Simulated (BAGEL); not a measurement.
# doublet CH7BP at 6 levels

Wanted: a comparison of 6 runs (UHF/STO-3G, UHF/3-21G, ROHF/6-31G*, UHF/6-31G*, ROHF/def2-SVPD, UHF/def2-SVPD) of doublet CH7BP. 

The results are computed with BAGEL 1.2.2.

2 further runs of the same task are left out: 1 that didn't finish, 1 set aside as unsound or not needed. Runs told in other sessions of the task aren't counted.

## 1. Starting point

The species is CH7BP (10 atoms), meant as a doublet with charge 0. As SMILES of the parent species, `C[BH2-]P`. The shape is that of a GFN2-xTB optimisation. This is one conformer, not always the lowest. That shape belongs to the parent species and isn't relaxed for this state.

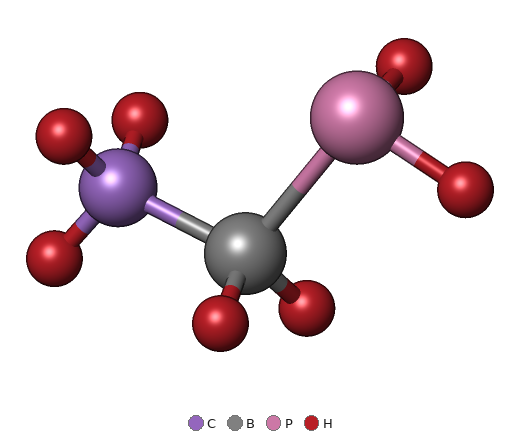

The structure, seen from a chosen angle (carbon purple, boron grey, phosphorus pink, hydrogen red).

## 2. The energy at UHF/STO-3G (density fitting with qzvpp-jkfit) (run 1)

input.json

```json
{ "bagel": [

{
  "title": "molecule",
  "basis": "sto-3g",
  "df_basis": "qzvpp-jkfit",
  "angstrom": true,
  "geometry": [
    { "atom": "C", "xyz": [   -0.888820,    0.675340,   -0.759280 ] },
    { "atom": "B", "xyz": [   -0.262620,   -0.562590,    0.111070 ] },
    { "atom": "P", "xyz": [    1.204330,    0.147100,    1.301550 ] },
    { "atom": "H", "xyz": [   -1.696100,    0.332490,   -1.414450 ] },
    { "atom": "H", "xyz": [   -0.141770,    1.152530,   -1.399220 ] },
    { "atom": "H", "xyz": [   -1.306730,    1.458730,   -0.122240 ] },
    { "atom": "H", "xyz": [   -1.083890,   -1.040730,    0.867320 ] },
    { "atom": "H", "xyz": [    0.226540,   -1.418380,   -0.595520 ] },
    { "atom": "H", "xyz": [    1.756180,   -1.071550,    1.665050 ] },
    { "atom": "H", "xyz": [    2.192880,    0.327060,    0.345730 ] }
  ]
},
{
  "title": "uhf",
  "nopen": 1
},
{
  "title": "print",
  "file": "orbitals.molden",
  "orbitals": true
}

]}
```

On the command line:

```sh
$ BAGEL_NUM_THREADS=1 BAGEL input.json > input.out
```

The log of the run:

```text
* using 1 threads per process

  ===============================================================
  ===============================================================

  *** Geometry ***

  { "atom" : "C", "xyz" : [     -1.679626,      1.276208,     -1.434831 ] },
  { "atom" : "B", "xyz" : [     -0.496280,     -1.063141,      0.209892 ] },
  { "atom" : "P", "xyz" : [      2.275854,      0.277979,      2.459573 ] },
  { "atom" : "H", "xyz" : [     -3.205164,      0.628315,     -2.672923 ] },
  { "atom" : "H", "xyz" : [     -0.267906,      2.177966,     -2.644143 ] },
  { "atom" : "H", "xyz" : [     -2.469362,      2.756600,     -0.231000 ] },
  { "atom" : "H", "xyz" : [     -2.048255,     -1.966695,      1.638997 ] },
  { "atom" : "H", "xyz" : [      0.428099,     -2.680350,     -1.125370 ] },
  { "atom" : "H", "xyz" : [      3.318699,     -2.024936,      3.146488 ] },
  { "atom" : "H", "xyz" : [      4.143943,      0.618054,      0.653335 ] },

  Number of auxiliary basis functions:      404

  Since a DF basis is specified, we compute 2- and 3-index integrals:
    o Being stored without compression. Storage requirement is 0.002 GB

  Number of basis functions:       26
  Number of electrons      :       33

    * METHOD: MOLECULE                             0.06

  *** Open-shell HF ***

  === Nuclear Repulsion ===
    96.8449287295

      * DIIS with orbital gradients will be used.

  === UHF iteration (sto-3g) ===
      0       -402.65562146          0.01943883           0.01
      1       -402.69222861          0.00539115           0.01
      2       -402.69540452          0.00179305           0.01
      3       -402.69593224          0.00043526           0.01
      4       -402.69598878          0.00015667           0.01
      5       -402.69601041          0.00004474           0.01
      6       -402.69601580          0.00001904           0.01
      7       -402.69601768          0.00000519           0.01
      8       -402.69601794          0.00000171           0.01
      9       -402.69601799          0.00000059           0.01
     10       -402.69601799          0.00000030           0.01
     11       -402.69601799          0.00000013           0.01
     12       -402.69601799          0.00000006           0.01
     13       -402.69601799          0.00000003           0.01
     14       -402.69601799          0.00000002           0.01
     15       -402.69601799          0.00000001           0.01
    * SCF iteration converged.

    * S^2 (UHF) is 0.7575

    * Permanent dipole moment:
           (   -1.513979,    -0.490052,    -1.066956) a.u.

    * METHOD: UHF                                  0.19

    * METHOD: PRINT                                0.00

  ===============================================================
```

It took 0.42 s on 1 thread of AMD EPYC 9B45 (Zen 5), shared host.

## 3. The energy at UHF/3-21G (density fitting with qzvpp-jkfit) (run 2)

calc.json

```json
{ "bagel" : [

{
  "title" : "molecule",
  "basis" : "3-21g",
  "df_basis" : "qzvpp-jkfit",
  "angstrom" : true,
  "geometry" : [
    { "atom" : "C", "xyz" : [   -0.888820,    0.675340,   -0.759280 ] },
    { "atom" : "B", "xyz" : [   -0.262620,   -0.562590,    0.111070 ] },
    { "atom" : "P", "xyz" : [    1.204330,    0.147100,    1.301550 ] },
    { "atom" : "H", "xyz" : [   -1.696100,    0.332490,   -1.414450 ] },
    { "atom" : "H", "xyz" : [   -0.141770,    1.152530,   -1.399220 ] },
    { "atom" : "H", "xyz" : [   -1.306730,    1.458730,   -0.122240 ] },
    { "atom" : "H", "xyz" : [   -1.083890,   -1.040730,    0.867320 ] },
    { "atom" : "H", "xyz" : [    0.226540,   -1.418380,   -0.595520 ] },
    { "atom" : "H", "xyz" : [    1.756180,   -1.071550,    1.665050 ] },
    { "atom" : "H", "xyz" : [    2.192880,    0.327060,    0.345730 ] }
  ]
},
{
  "title" : "uhf",
  "nopen" : 1
},
{
  "title" : "print",
  "file" : "orbitals.molden",
  "orbitals" : true
}

]}
```

On the command line:

```sh
$ BAGEL_NUM_THREADS=1 BAGEL calc.json > calc.out
```

The log of the run:

```text
* using 1 threads per process

  ===============================================================
  ===============================================================

  *** Geometry ***

  { "atom" : "C", "xyz" : [     -1.679626,      1.276208,     -1.434831 ] },
  { "atom" : "B", "xyz" : [     -0.496280,     -1.063141,      0.209892 ] },
  { "atom" : "P", "xyz" : [      2.275854,      0.277979,      2.459573 ] },
  { "atom" : "H", "xyz" : [     -3.205164,      0.628315,     -2.672923 ] },
  { "atom" : "H", "xyz" : [     -0.267906,      2.177966,     -2.644143 ] },
  { "atom" : "H", "xyz" : [     -2.469362,      2.756600,     -0.231000 ] },
  { "atom" : "H", "xyz" : [     -2.048255,     -1.966695,      1.638997 ] },
  { "atom" : "H", "xyz" : [      0.428099,     -2.680350,     -1.125370 ] },
  { "atom" : "H", "xyz" : [      3.318699,     -2.024936,      3.146488 ] },
  { "atom" : "H", "xyz" : [      4.143943,      0.618054,      0.653335 ] },

  Number of auxiliary basis functions:      404

  Since a DF basis is specified, we compute 2- and 3-index integrals:
    o Being stored without compression. Storage requirement is 0.007 GB

  Number of basis functions:       45
  Number of electrons      :       33

    * METHOD: MOLECULE                             0.07

  *** Open-shell HF ***

  === Nuclear Repulsion ===
    96.8449287295

      * DIIS with orbital gradients will be used.

  === UHF iteration (3-21g) ===
      0       -405.07505500          0.03845766           0.02
      1       -405.14615421          0.01230135           0.02
      2       -405.15495972          0.00561785           0.02
      3       -405.15668726          0.00133588           0.02
      4       -405.15724818          0.00058684           0.02
      5       -405.15742843          0.00028714           0.02
      6       -405.15749318          0.00013421           0.02
      7       -405.15751008          0.00007294           0.02
      8       -405.15751661          0.00003402           0.02
      9       -405.15751761          0.00001967           0.02
     10       -405.15751798          0.00000838           0.02
     11       -405.15751806          0.00000357           0.02
     12       -405.15751809          0.00000113           0.02
     13       -405.15751809          0.00000058           0.02
     14       -405.15751809          0.00000025           0.02
     15       -405.15751809          0.00000010           0.02
     16       -405.15751809          0.00000003           0.02
     17       -405.15751809          0.00000001           0.02
     18       -405.15751809          0.00000001           0.02
    * SCF iteration converged.

    * S^2 (UHF) is 0.7602

    * Permanent dipole moment:
           (   -1.256035,    -0.353582,    -0.749553) a.u.

    * METHOD: UHF                                  0.39

    * METHOD: PRINT                                0.00

  ===============================================================
```

It took 0.6 s on 1 thread of AMD EPYC 9B45 (Zen 5), shared host.

Runs 3 to 5 aren't shown in full; the table further down has their settings and results.

## 4. A single-point energy at UHF/def2-SVPD (density fitting with qzvpp-jkfit) (run 6)

hf.json

```json
{ "bagel" : [

{
  "title" : "molecule",
  "basis" : "def2-svpd.json",
  "df_basis" : "qzvpp-jkfit",
  "angstrom" : "true",
  "geometry" : [
    { "atom" : "C", "xyz" : [      -0.888820,       0.675340,      -0.759280 ] },
    { "atom" : "B", "xyz" : [      -0.262620,      -0.562590,       0.111070 ] },
    { "atom" : "P", "xyz" : [       1.204330,       0.147100,       1.301550 ] },
    { "atom" : "H", "xyz" : [      -1.696100,       0.332490,      -1.414450 ] },
    { "atom" : "H", "xyz" : [      -0.141770,       1.152530,      -1.399220 ] },
    { "atom" : "H", "xyz" : [      -1.306730,       1.458730,      -0.122240 ] },
    { "atom" : "H", "xyz" : [      -1.083890,      -1.040730,       0.867320 ] },
    { "atom" : "H", "xyz" : [       0.226540,      -1.418380,      -0.595520 ] },
    { "atom" : "H", "xyz" : [       1.756180,      -1.071550,       1.665050 ] },
    { "atom" : "H", "xyz" : [       2.192880,       0.327060,       0.345730 ] }
  ]
},

{ "title" : "uhf", "nopen" : 1 },

{ "title" : "print", "file" : "orbitals.molden", "orbitals" : "true" }

]}
```

The basis set def2-SVPD is read from a file made from the Basis Set Exchange's data (not shown).

On the command line:

```sh
$ BAGEL_NUM_THREADS=1 BAGEL hf.json > hf.out
```

The log of the run:

```text
* using 1 threads per process

  ===============================================================
  ===============================================================

  *** Geometry ***

  { "atom" : "C", "xyz" : [     -1.679626,      1.276208,     -1.434831 ] },
  { "atom" : "B", "xyz" : [     -0.496280,     -1.063141,      0.209892 ] },
  { "atom" : "P", "xyz" : [      2.275854,      0.277979,      2.459573 ] },
  { "atom" : "H", "xyz" : [     -3.205164,      0.628315,     -2.672923 ] },
  { "atom" : "H", "xyz" : [     -0.267906,      2.177966,     -2.644143 ] },
  { "atom" : "H", "xyz" : [     -2.469362,      2.756600,     -0.231000 ] },
  { "atom" : "H", "xyz" : [     -2.048255,     -1.966695,      1.638997 ] },
  { "atom" : "H", "xyz" : [      0.428099,     -2.680350,     -1.125370 ] },
  { "atom" : "H", "xyz" : [      3.318699,     -2.024936,      3.146488 ] },
  { "atom" : "H", "xyz" : [      4.143943,      0.618054,      0.653335 ] },

  Number of auxiliary basis functions:      404

  Since a DF basis is specified, we compute 2- and 3-index integrals:
    o Being stored without compression. Storage requirement is 0.047 GB

  Number of basis functions:      120
  Number of electrons      :       33

    * METHOD: MOLECULE                             0.13

  *** Open-shell HF ***

  === Nuclear Repulsion ===
    96.8449287295

      * DIIS with orbital gradients will be used.

  === UHF iteration (def2-svpd.json) ===
      0       -406.91157553          0.03469943           0.07
      1       -407.08004111          0.01829512           0.07
      2       -407.11774111          0.00820160           0.07
      3       -407.12806601          0.00147149           0.07
      4       -407.12982115          0.00061713           0.07
      5       -407.13030742          0.00044767           0.07
[... 16 lines of this table left out ...]
     22       -407.13120848          0.00000001           0.07
     23       -407.13120848          0.00000001           0.07
    * SCF iteration converged.

    * S^2 (UHF) is 0.7729

    * Permanent dipole moment:
           (   -1.136483,    -0.367819,    -0.726773) a.u.

    * METHOD: UHF                                  1.83

    * METHOD: PRINT                                0.02

  ===============================================================
```

Run time: 2.1 s. Hardware: 1 thread of AMD EPYC 9B45 (Zen 5), shared host; peak memory 0.13 GiB.

## 5. Overview of the runs

```
run                                                                level  energy (Eh)  dipole moment (D)   ⟨S²⟩  wall time
  1                        UHF/STO-3G (density fitting with qzvpp-jkfit)  -402.696018               4.87  0.757     0.42 s
  2                         UHF/3-21G (density fitting with qzvpp-jkfit)  -405.157518               3.82  0.760      0.6 s
  3  ROHF/6-31G* (density fitting with qzvpp-jkfit, spherical functions)  -407.248176               3.87  0.750      0.9 s
  4   UHF/6-31G* (density fitting with qzvpp-jkfit, spherical functions)  -407.253161               3.71  0.770     0.94 s
  5                    ROHF/def2-SVPD (density fitting with qzvpp-jkfit)  -407.125880               3.73  0.750        2 s
  6                     UHF/def2-SVPD (density fitting with qzvpp-jkfit)  -407.131208               3.55  0.773      2.1 s
```

## 6. Outcome

```
            quantity          value
 run 6: total energy  -407.13121 Eh
run 6: dipole moment         3.55 D
         run 6: ⟨S²⟩          0.773
```

The dipole moment (its size) runs from 3.55 D (UHF/def2-SVPD) to 4.87 D (UHF/STO-3G). In run 1 the basis is minimal, so the values are rough. All runs together took 7 s, the longest 2.1 s.
